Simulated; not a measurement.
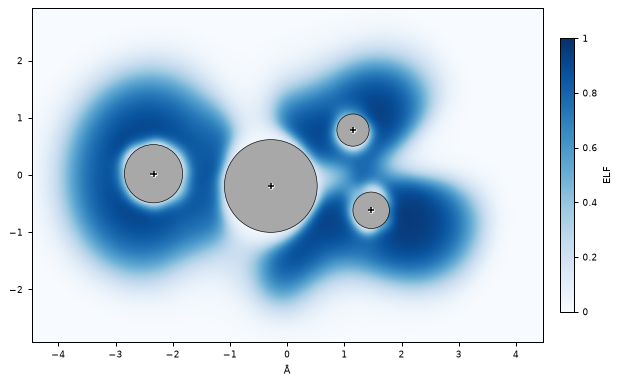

The ELF on a plane through atoms (crosses mark nuclei in the plane; grey discs cover the cores).

The calculation used isolated molecule in a Gaussian basis; Kohn-Sham density functional theory, functional PBE0.

Candidates:
A. CBCl2 (charge +1)
B. AlBFH3N (charge +1)
C. AlClNO (doublet)

### Which system is this?

Candidate C: AlClNO on the molecular plane, which holds Al, Cl, N and O. N–O (1.44 Å): the ELF peaks at about 0.80 between the atoms (a shared electron pair). Al–O (1.74 Å): the ELF peaks at about 0.85 in the valence shell of O, 0.6 Å from its nucleus, and is about 0.45 at the midpoint.

Cost: 3 timed runs behind this (inputs of 4 to 7 atoms) took 3.3 to 7.5 s of wall time each, on one thread of Intel Xeon 6975P-C (Granite Rapids). The hosts were shared, and the program was a development build.
